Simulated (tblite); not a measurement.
# Geometry relaxation of C₇H₁₀SSi

System: C₇H₁₀SSi, SMILES S[SiH2]Cc1ccccc1.
Method: GFN2-xTB geometry optimisation, gas phase (tblite 0.8.0).

It belongs to a series of runs on one base structure; here: Si replaced by C.

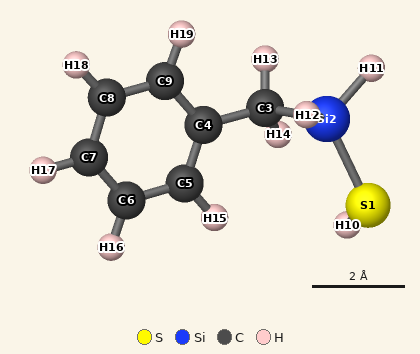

Figure 1. The input geometry (ball-and-stick view, seen at a tilt; atoms are numbered from 1 in the order of the input).

**Summary**

| quantity | value |
| --- | --- |
| outcome | converged |
| total energy | −682.3169 eV |
| hardware | 1 CPU thread, shared host |
| wall time | 3.4 s |
| peak memory | 0.18 GiB |

**Input**
```
{"job": {"kind": "relax", "xc": "GFN2-xTB", "basis": "xTB"}, "charge": 0, "multiplicity": 1}
S     -3.355700     1.430000    -0.766100
Si    -2.409600     0.424300     0.855100
C     -1.269100    -0.843400     0.142500
C      0.138800    -0.429000     0.007200
C      0.518300     0.178300    -1.149200
C      1.844000     0.571100    -1.305300
C      2.745400     0.337000    -0.280800
C      2.391900    -0.277200     0.909300
C      1.063500    -0.674100     1.047400
H     -3.099500     0.682600    -1.922300
H     -3.413400    -0.336700     1.664900
H     -1.751900     1.382900     1.755600
H     -1.318700    -1.752000     0.787300
H     -1.690500    -1.147900    -0.850100
H     -0.199700     0.370600    -1.956100
H      2.155600     1.064200    -2.221000
H      3.793100     0.645600    -0.388500
H      3.122700    -0.455400     1.687500
H      0.725000    -1.161500     1.975100
```

The first line tells a small driver script what to run in tblite; the rest is the geometry in Å.

Run as:
```bash
OMP_NUM_THREADS=1 python <driver script> task.json out
```

**Output**
```
step      E/eV     max force
  0    -681.91276    2.057
  1    -682.05934    0.911
  2    -682.10184    0.528
  3    -682.12835    0.512
  4    -682.16154    0.699
  5    -682.18579    0.509
  6    -682.20071    0.281
  7    -682.21130    0.258
  8    -682.22060    0.274
  9    -682.22726    0.215
 10    -682.23125    0.136
 11    -682.23320    0.085
 12    -682.23456    0.090
 13    -682.23538    0.061
 14    -682.23584    0.055
 15    -682.23628    0.052
 16    -682.23687    0.081
 17    -682.23759    0.084
 18    -682.23823    0.056
 19    -682.23874    0.056
 20    -682.23927    0.060
 21    -682.23987    0.081
 22    -682.24046    0.069
 23    -682.24094    0.051
 24    -682.24138    0.059
 25    -682.24188    0.069
 26    -682.24245    0.074
 27    -682.24305    0.060
 28    -682.24365    0.053
 29    -682.24426    0.067
 30    -682.24488    0.075
 31    -682.24544    0.064
 32    -682.24600    0.066
 33    -682.24670    0.073
 34    -682.24770    0.112
 35    -682.24896    0.129
 36    -682.25009    0.085
 37    -682.25093    0.074
 38    -682.25173    0.074
 39    -682.25273    0.116
 40    -682.25378    0.149
 41    -682.25311    0.217
 42    -682.25490    0.051
 43    -682.25519    0.047
 44    -682.25583    0.063
 45    -682.25613    0.074
 46    -682.25663    0.059
 47    -682.25692    0.041
 48    -682.25721    0.061
 49    -682.25745    0.053
 50    -682.25766    0.041
 51    -682.25786    0.043
 52    -682.25812    0.053
 53    -682.25848    0.073
 54    -682.25887    0.061
 55    -682.25918    0.043
 56    -682.25940    0.045
 57    -682.25964    0.051
 58    -682.25991    0.081
 59    -682.26019    0.060
 60    -682.26048    0.046
 61    -682.26079    0.042
 62    -682.26101    0.059
 63    -682.26161    0.079
 64    -682.26233    0.073
 65    -682.26328    0.066
 66    -682.26412    0.056
 67    -682.26479    0.060
 68    -682.26523    0.057
 69    -682.26559    0.068
 70    -682.26596    0.063
 71    -682.26637    0.066
 72    -682.26675    0.054
 73    -682.26697    0.028
 74    -682.26709    0.027
 75    -682.26725    0.030
 76    -682.26740    0.030
 77    -682.26751    0.022
 78    -682.26758    0.022
 79    -682.26765    0.025
 80    -682.26772    0.023
 81    -682.26780    0.021
 82    -682.26785    0.016
 83    -682.26791    0.014
 84    -682.26795    0.019
 85    -682.26799    0.019
 86    -682.26802    0.016
 87    -682.26806    0.019
 88    -682.26813    0.023
 89    -682.26820    0.019
 90    -682.26825    0.014
 91    -682.26828    0.011
 92    -682.26830    0.016
 93    -682.26833    0.017
 94    -682.26837    0.016
 95    -682.26840    0.015
 96    -682.26843    0.011
 97    -682.26846    0.016
 98    -682.26850    0.019
 99    -682.26855    0.017
100    -682.26863    0.018
101    -682.26871    0.019
102    -682.26881    0.021
103    -682.26891    0.025
104    -682.26904    0.025
105    -682.26918    0.033
106    -682.26935    0.040
107    -682.26958    0.037
108    -682.26984    0.037
109    -682.27009    0.038
110    -682.27028    0.039
111    -682.27048    0.032
112    -682.27068    0.038
113    -682.27092    0.048
114    -682.27119    0.046
115    -682.27152    0.045
116    -682.27181    0.042
117    -682.27215    0.033
118    -682.27238    0.041
119    -682.27273    0.049
120    -682.27306    0.049
121    -682.27351    0.038
122    -682.27391    0.037
123    -682.27422    0.033
124    -682.27449    0.038
125    -682.27470    0.041
126    -682.27489    0.060
127    -682.27511    0.034
128    -682.27530    0.035
129    -682.27546    0.030
130    -682.27570    0.043
131    -682.27595    0.045
132    -682.27609    0.125
133    -682.27677    0.045
134    -682.27722    0.043
135    -682.27744    0.097
136    -682.27770    0.035
137    -682.27783    0.031
138    -682.27816    0.048
139    -682.27823    0.034
140    -682.27829    0.020
141    -682.27837    0.024
142    -682.27843    0.031
143    -682.27849    0.032
144    -682.27855    0.035
145    -682.27863    0.030
146    -682.27871    0.035
147    -682.27882    0.030
148    -682.27891    0.058
149    -682.27907    0.030
150    -682.27929    0.031
151    -682.27959    0.052
152    -682.27987    0.045
153    -682.27971    0.191
154    -682.28060    0.044
155    -682.28103    0.043
156    -682.28056    0.300
157    -682.28199    0.039
158    -682.28249    0.038
159    -682.28210    0.334
160    -682.28350    0.057
161    -682.28402    0.076
162    -682.28405    0.325
163    -682.28519    0.078
164    -682.28560    0.094
165    -682.28560    0.290
166    -682.28682    0.101
167    -682.28739    0.097
168    -682.28848    0.356
169    -682.29046    0.056
170    -682.29222    0.059
171    -682.29122    0.464
172    -682.29480    0.061
173    -682.29599    0.063
174    -682.29301    0.519
175    -682.29779    0.048
176    -682.29871    0.063
177    -682.29556    0.528
178    -682.30055    0.059
179    -682.30145    0.075
180    -682.29966    0.492
181    -682.30361    0.066
182    -682.30454    0.078
183    -682.30478    0.372
184    -682.30685    0.063
185    -682.30759    0.063
186    -682.30860    0.248
187    -682.30991    0.043
188    -682.31070    0.043
189    -682.31153    0.229
190    -682.31286    0.065
191    -682.31336    0.044
192    -682.31368    0.097
193    -682.31414    0.042
194    -682.31448    0.037
195    -682.31521    0.044
196    -682.31542    0.030
197    -682.31564    0.027
198    -682.31594    0.027
199    -682.31615    0.026
200    -682.31629    0.026
201    -682.31639    0.035
202    -682.31647    0.029
203    -682.31653    0.026
204    -682.31657    0.023
205    -682.31661    0.020
206    -682.31667    0.017
207    -682.31672    0.020
208    -682.31677    0.018
209    -682.31681    0.012
210    -682.31686    0.012
211    -682.31689    0.011
212    -682.31692    0.010
```

**Trajectory as extended XYZ (Å, eV, eV/Å), 6 of the 213 frames kept, from step=0 to step=212**
```
19
Properties=species:S:1:pos:R:3:forces:R:3 step=0 energy=-681.91276
S    -3.3557    1.4300   -0.7661   -0.1700  -0.0250  -1.1280
Si   -2.4096    0.4243    0.8551   -0.7100   0.2330   1.1990
C    -1.2691   -0.8434    0.1425   -0.2720  -2.0000  -0.3960
C     0.1388   -0.4290    0.0072    0.2390  -0.6530   1.2750
C     0.5183    0.1783   -1.1492    0.7680   0.7680  -1.1320
C     1.8440    0.5711   -1.3053   -0.0380   0.0290   0.0780
C     2.7454    0.3370   -0.2808    0.9960   0.3400  -0.1750
C     2.3919   -0.2772    0.9093   -1.0190  -0.2070  -0.2530
C     1.0635   -0.6741    1.0474   -0.1250   0.1400  -0.0330
H    -3.0995    0.6826   -1.9223   -0.0350   0.4420   1.2510
H    -3.4134   -0.3367    1.6649    0.1680   0.3930  -0.3590
H    -1.7519    1.3829    1.7556   -0.1320  -0.0320  -0.3420
H    -1.3187   -1.7520    0.7873    0.0080   0.5140  -0.3860
H    -1.6905   -1.1479   -0.8501    0.4670   0.0800   0.6100
H    -0.1997    0.3706   -1.9561    0.3010  -0.1350   0.4100
H     2.1556    1.0642   -2.2210    0.0300  -0.1080   0.1990
H     3.7931    0.6456   -0.3885   -0.4570  -0.0700  -0.1260
H     3.1227   -0.4554    1.6875   -0.1440   0.0330  -0.0990
H     0.7250   -1.1615    1.9751    0.1250   0.2580  -0.5940
19
Properties=species:S:1:pos:R:3:forces:R:3 step=42 energy=-682.25490
S    -3.0447    1.6490   -0.7694    0.0080   0.0030   0.0500
Si   -2.3640    0.4036    0.8501   -0.0140   0.0080   0.0060
C    -1.2905   -1.0075    0.1401   -0.0060   0.0150   0.0050
C     0.1168   -0.5302   -0.0273    0.0070  -0.0100   0.0170
C     0.5218    0.1317   -1.1798    0.0080  -0.0050   0.0170
C     1.8170    0.6046   -1.2979   -0.0030  -0.0010  -0.0040
C     2.7234    0.4229   -0.2666   -0.0120   0.0180   0.0030
C     2.3263   -0.2311    0.8879   -0.0080   0.0190  -0.0020
C     1.0303   -0.6973    1.0060    0.0100  -0.0190   0.0030
H    -3.1329    0.6886   -1.6757   -0.0190  -0.0170  -0.0340
H    -3.5238   -0.1517    1.5475   -0.0110   0.0240  -0.0410
H    -1.5927    1.3091    1.6872   -0.0110  -0.0110   0.0130
H    -1.3151   -1.8456    0.8368    0.0000  -0.0010  -0.0360
H    -1.6859   -1.3573   -0.8152   -0.0080  -0.0040   0.0230
H    -0.1852    0.2789   -1.9853    0.0430   0.0000   0.0040
H     2.1169    1.1212   -2.1982    0.0090  -0.0070   0.0020
H     3.7339    0.7951   -0.3541   -0.0210  -0.0080  -0.0300
H     3.0262   -0.3707    1.6994   -0.0110  -0.0090  -0.0110
H     0.7124   -1.2042    1.9069    0.0390   0.0040   0.0170
19
Properties=species:S:1:pos:R:3:forces:R:3 step=85 energy=-682.26799
S    -2.7856    1.7700   -0.7625    0.0030   0.0080   0.0170
Si   -2.3952    0.3653    0.8217   -0.0010  -0.0050  -0.0040
C    -1.2630   -1.0360    0.1871   -0.0010  -0.0040  -0.0020
C     0.1387   -0.5434    0.0040    0.0010   0.0020   0.0040
C     0.5228    0.0924   -1.1707    0.0010   0.0060   0.0040
C     1.8094    0.5770   -1.3213    0.0020   0.0000  -0.0010
C     2.7324    0.4320   -0.2997    0.0000   0.0030   0.0010
C     2.3589   -0.1973    0.8756   -0.0010   0.0030   0.0000
C     1.0706   -0.6767    1.0260   -0.0020   0.0060   0.0070
H    -3.3239    0.8990   -1.6040    0.0040  -0.0010  -0.0110
H    -3.6833   -0.1832    1.2410   -0.0010  -0.0010   0.0020
H    -1.7582    1.1757    1.8461    0.0040  -0.0040  -0.0050
H    -1.2779   -1.8530    0.9082    0.0020  -0.0010   0.0010
H    -1.6463   -1.4273   -0.7572   -0.0010   0.0000  -0.0030
H    -0.1929    0.2115   -1.9719    0.0040  -0.0030   0.0000
H     2.0922    1.0730   -2.2383   -0.0040  -0.0090  -0.0060
H     3.7376    0.8086   -0.4180   -0.0030   0.0020   0.0000
H     3.0714   -0.3128    1.6796    0.0020  -0.0020  -0.0070
H     0.7826   -1.1655    1.9468   -0.0070  -0.0010   0.0030
19
Properties=species:S:1:pos:R:3:forces:R:3 step=127 energy=-682.27511
S    -2.4926    1.9496   -0.4341   -0.0110  -0.0220   0.0040
Si   -2.4142    0.2603    0.8984    0.0230   0.0230  -0.0090
C    -1.2832   -1.0987    0.1747    0.0000   0.0060  -0.0010
C     0.1052   -0.5786   -0.0280    0.0120   0.0040   0.0010
C     0.5065   -0.0577   -1.2518   -0.0050   0.0020  -0.0040
C     1.7740    0.4719   -1.4132   -0.0010   0.0160   0.0080
C     2.6602    0.4925   -0.3503    0.0020  -0.0190   0.0010
C     2.2759   -0.0366    0.8704   -0.0040   0.0120   0.0060
C     1.0080   -0.5644    1.0289   -0.0040   0.0030   0.0050
H    -2.7524    1.2777   -1.5473    0.0120  -0.0100   0.0280
H    -3.7702   -0.2570    1.0682   -0.0050   0.0000  -0.0140
H    -1.8745    0.8345    2.1207    0.0040  -0.0080  -0.0100
H    -1.2675   -1.9385    0.8693   -0.0110  -0.0040  -0.0040
H    -1.6931   -1.4631   -0.7687    0.0110   0.0010  -0.0080
H    -0.1782   -0.0674   -2.0883   -0.0190   0.0020  -0.0050
H     2.0686    0.8759   -2.3707   -0.0060  -0.0010  -0.0010
H     3.6455    0.9172   -0.4729    0.0040  -0.0140  -0.0010
H     2.9631   -0.0326    1.7043    0.0000   0.0010  -0.0090
H     0.7092   -0.9757    1.9832   -0.0010   0.0080   0.0140
19
Properties=species:S:1:pos:R:3:forces:R:3 step=170 energy=-682.29222
S    -2.3329    2.0111   -0.0825    0.0090  -0.0280  -0.0510
Si   -2.4777    0.1411    0.9693   -0.0070   0.0090  -0.0100
C    -1.3346   -1.1391    0.1296   -0.0200   0.0060   0.0050
C     0.0391   -0.5897   -0.0800   -0.0160   0.0370   0.0220
C     0.4790   -0.2198   -1.3449   -0.0220  -0.0100   0.0000
C     1.7342    0.3346   -1.5249   -0.0270   0.0140  -0.0280
C     2.5657    0.5387   -0.4391    0.0010  -0.0020  -0.0160
C     2.1376    0.1731    0.8261    0.0090   0.0330  -0.0030
C     0.8842   -0.3796    1.0036    0.0350  -0.0330   0.0190
H    -1.4840    1.6029   -1.0163    0.0070   0.0110   0.0350
H    -3.8677   -0.2955    0.8940    0.0000  -0.0070  -0.0010
H    -2.0646    0.4150    2.3407    0.0070  -0.0130  -0.0060
H    -1.2970   -2.0220    0.7679    0.0250   0.0100   0.0030
H    -1.7579   -1.4502   -0.8261   -0.0300  -0.0010  -0.0040
H    -0.1642   -0.3766   -2.2003   -0.0120  -0.0060  -0.0230
H     2.0569    0.6112   -2.5178    0.0120   0.0110  -0.0050
H     3.5395    0.9829   -0.5781    0.0180  -0.0130   0.0060
H     2.7810    0.3303    1.6780    0.0200  -0.0010   0.0360
H     0.5536   -0.6593    1.9933   -0.0100  -0.0160   0.0220
19
Properties=species:S:1:pos:R:3:forces:R:3 step=212 energy=-682.31692
S    -2.5472    1.8218   -0.4976    0.0000   0.0000   0.0040
Si   -2.5040    0.1667    0.8718   -0.0020  -0.0030   0.0000
C    -1.3237   -1.1729    0.1919   -0.0010   0.0030  -0.0010
C     0.0398   -0.6069   -0.0384    0.0000  -0.0090  -0.0040
C     0.4224   -0.1620   -1.2993   -0.0010   0.0000   0.0010
C     1.6697    0.4028   -1.5016   -0.0010   0.0000   0.0040
C     2.5527    0.5338   -0.4438   -0.0030   0.0000   0.0030
C     2.1811    0.0951    0.8166   -0.0040   0.0030   0.0020
C     0.9334   -0.4652    1.0177   -0.0030   0.0000  -0.0040
H    -1.2587    1.7831   -0.8088    0.0040  -0.0030  -0.0060
H    -3.8787   -0.3067    0.9184   -0.0040   0.0010   0.0000
H    -2.0251    0.6541    2.1624   -0.0010   0.0020  -0.0010
H    -1.2746   -1.9890    0.9123   -0.0010   0.0060  -0.0030
H    -1.7241   -1.5768   -0.7388    0.0050  -0.0020   0.0030
H    -0.2592   -0.2703   -2.1322   -0.0010   0.0050   0.0040
H     1.9504    0.7405   -2.4887    0.0030  -0.0010   0.0080
H     3.5262    0.9741   -0.5997   -0.0020  -0.0020  -0.0030
H     2.8651    0.1915    1.6471    0.0050   0.0050  -0.0040
H     0.6446   -0.8045    2.0030    0.0070  -0.0040  -0.0050
```

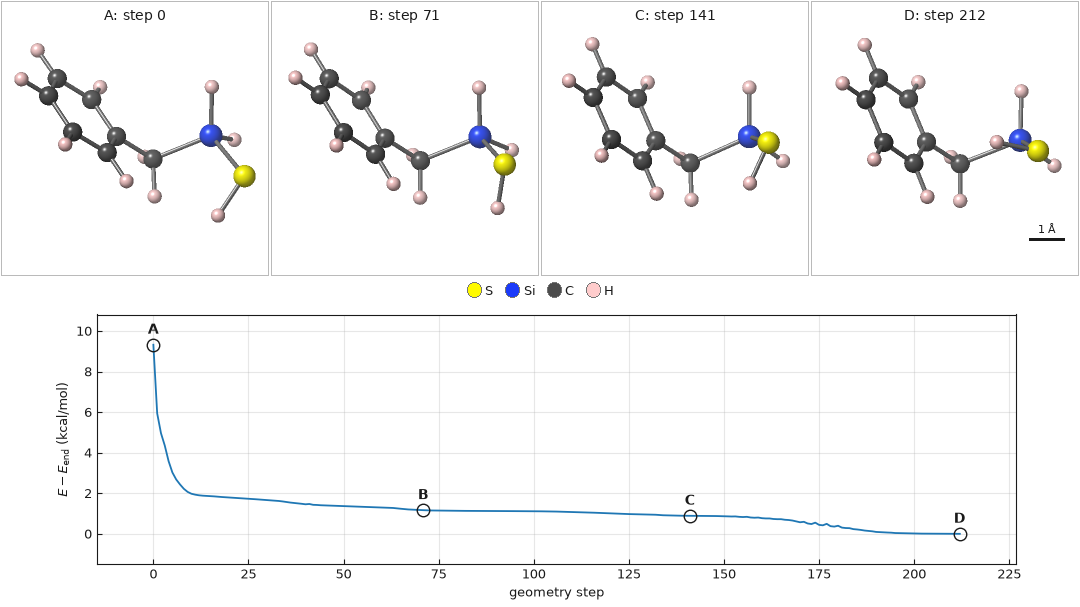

Figure 2. Frames of the relaxation (ball-and-stick view, seen at a tilt) above the curves, on which the letters mark them (steps are counted from 0).

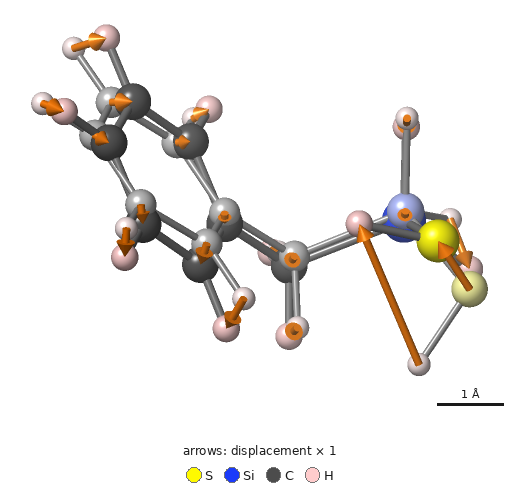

Figure 3. Start (faint) and end (solid) with the displacements as orange arrows, at true length (ball-and-stick view, seen at a tilt). The two geometries are laid on each other by the best rigid fit. The atom that moves furthest after the best rigid fit is H10 (2.43 Å). Largest moves by element: H 2.43 Å, S 0.96 Å, C 0.42 Å, Si 0.26 Å. Among the contacts that change: S1–H10 1.400 → 1.326 Å, Si2–C3 1.848 → 1.910 Å, Si2–H11 1.498 → 1.455 Å, C4–C5 1.360 → 1.391 Å. Among the angles that change: Si2–S1–H10 107.2° → 96.2°, S1–Si2–H11 110.7° → 104.6°, C3–Si2–H11 105.9° → 111.5°. Over 212 geometry steps the energy falls by 9.32 kcal/mol. The largest force component goes from 2 to 0.009 eV/Å. (Atoms are counted from 1 in the order of the input.)

Hardware used: one thread of Arm Neoverse N1. The machine was shared with other jobs.
